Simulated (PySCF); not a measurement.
**NMR shielding calculation of C2H8FNSi2**

System: C2H8FNSi2.
Method: GIAO PBE0/pcSseg-1 NMR shielding, non-relativistic, gas phase (PySCF 2.14.0).

The geometry comes from this level: GFN2-xTB, coordinate held. Figures and captions count atoms from 1; the log counts them from 0 in places.

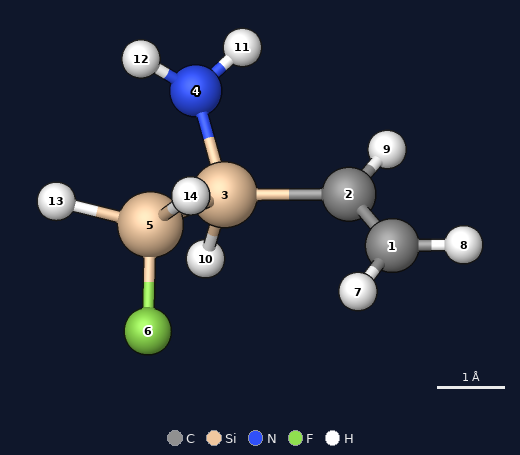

**Figure 1.** The structure (ball-and-stick view, seen at a tilt; atoms are numbered from 1 in the order of the input).

## Input file
```
{"job": {"kind": "nmr", "xc": "PBE0", "basis": "pcSseg-1", "every": 1, "pop": false}, "charge": 0, "multiplicity": 1}
C      2.005340    -0.645304    -0.924973
C      1.486717     0.407634    -0.313511
Si    -0.366397     0.737647    -0.132101
N     -0.559547     1.713510     1.279555
Si    -1.580044    -1.206956     0.079875
F     -1.851221    -1.778251    -1.408365
H      1.379321    -1.410662    -1.357621
H      3.069576    -0.798936    -1.030311
H      2.166242     1.145756     0.098953
H     -0.762862     1.565380    -1.295049
H      0.236780     2.118448     1.738632
H     -1.315381     1.582275     1.927510
H     -2.935408    -1.082509     0.617282
H     -0.945067    -2.349684     0.736472
```

The first line tells a small driver script what to run in PySCF; the rest is the geometry in Å.

Launched with:
```bash
OMP_NUM_THREADS=1 python <driver script> task.json out
```

## The program's output
```
coarse grid: 12528 points
cycle   1  E = -813.9690323079  dE =  4.099e-01  |g| = 7.100e-01  |ddm| = 3.333e+00
cycle   2  E = -813.8750699576  dE =  9.396e-02  |g| = 1.041e+00  |ddm| = 1.380e+00
cycle   3  E = -814.0652534473  dE = -1.902e-01  |g| = 7.301e-02  |ddm| = 8.766e-01
cycle   4  E = -814.0661398377  dE = -8.864e-04  |g| = 3.009e-02  |ddm| = 7.877e-02
cycle   5  E = -814.0663324118  dE = -1.926e-04  |g| = 6.160e-03  |ddm| = 2.909e-02
cycle   6  E = -814.0663397425  dE = -7.331e-06  |g| = 2.708e-03  |ddm| = 7.820e-03
final grid: 111840 points
cycle   7  E = -814.1029198540  dE = -1.620e-05  |g| = 8.714e-03  |ddm| = 1.718e-02
cycle   8  E = -814.1029035223  dE =  1.633e-05  |g| = 1.233e-02  |ddm| = 1.679e-02
cycle   9  E = -814.1029360720  dE = -3.255e-05  |g| = 9.369e-04  |ddm| = 9.916e-03
cycle  10  E = -814.1029362794  dE = -2.074e-07  |g| = 2.696e-04  |ddm| = 9.616e-04
cycle  11  E = -814.1029362961  dE = -1.661e-08  |g| = 9.696e-05  |ddm| = 2.834e-04
cycle  12  E = -814.1029362983  dE = -2.210e-09  |g| = 2.046e-05  |ddm| = 9.067e-05
cycle  13  E = -814.1029362984  dE = -1.021e-10  |g| = 4.215e-06  |ddm| = 2.549e-05
```

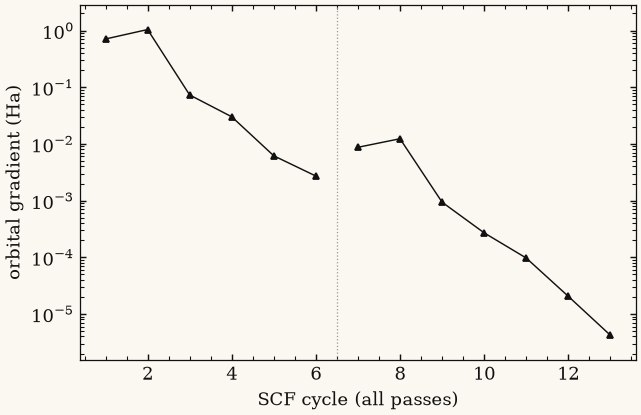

**Figure 2.** Convergence of the self-consistent field: orbital gradient against the SCF cycle. The dotted line marks the change from a coarse to the final integration grid. The first 6 cycles use a coarse grid, the final grid takes over at cycle 7, and the field converges after 13 cycles in all.

```
converged SCF energy = -814.1029362984

GIAO shielding tensors (ppm)
atom      isotropic    diamagn.    paramagn.     s11        s22        s33       span
  0 C       45.098     254.973    -209.875    -79.124     48.657    165.760    244.885
  1 C       42.658     263.142    -220.485    -76.224     38.973    165.224    241.448
  2 Si     387.277     880.738    -493.460    357.835    369.983    434.014     76.179
  3 N      272.090     318.860     -46.770    224.334    267.724    324.212     99.878
  4 Si     347.305     878.026    -530.721    280.049    317.344    444.522    164.473
  5 F      436.088     468.246     -32.158    372.652    457.337    478.275    105.623
  6 H       25.445      32.648      -7.204     22.277     24.628     29.429      7.153
  7 H       25.225      29.047      -3.822     22.221     24.733     28.721      6.500
  8 H       25.160      31.753      -6.593     22.371     25.073     28.036      5.665
  9 H       26.048      29.304      -3.255     22.318     24.865     30.962      8.644
 10 H       32.023      31.749       0.273     23.795     28.346     43.927     20.133
 11 H       32.062      31.305       0.756     23.779     28.584     43.822     20.044
 12 H       26.122      28.713      -2.592     22.708     25.532     30.125      7.417
 13 H       26.207      29.700      -3.493     23.654     25.193     29.773      6.120
```

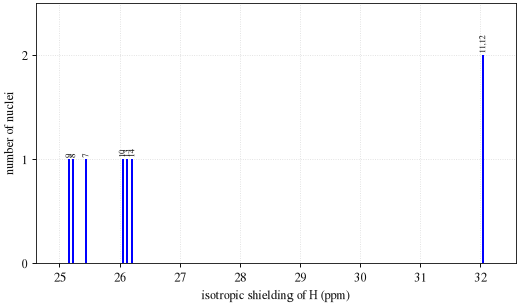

**Figure 3.** Isotropic shieldings of the hydrogen nuclei in this fixed geometry, labelled by atom number; shielding grows to the right, so chemical shift grows to the left. The least shielded is H9 (25.2 ppm), the most shielded H12 (32.1 ppm).

## Summary

| quantity | value |
| --- | --- |
| outcome | converged |
| total energy | −814.102936 hartree |
| HOMO | −7.18 eV |
| LUMO | −0.83 eV |
| dipole moment | 2.96 D |
| isotropic shielding, C | 42.7 to 45.1 ppm |
| isotropic shielding, Si | 347.3 to 387.3 ppm |
| isotropic shielding, N | 272.1 ppm |
| isotropic shielding, F | 436.1 ppm |
| isotropic shielding, H | 25.2 to 32.1 ppm |
| hardware | 1 CPU thread, shared host |
| wall time | 16 s |
| peak memory | 0.75 GiB |

Hardware: one thread of Intel Xeon at 2.6 GHz. The machine was shared with other jobs.
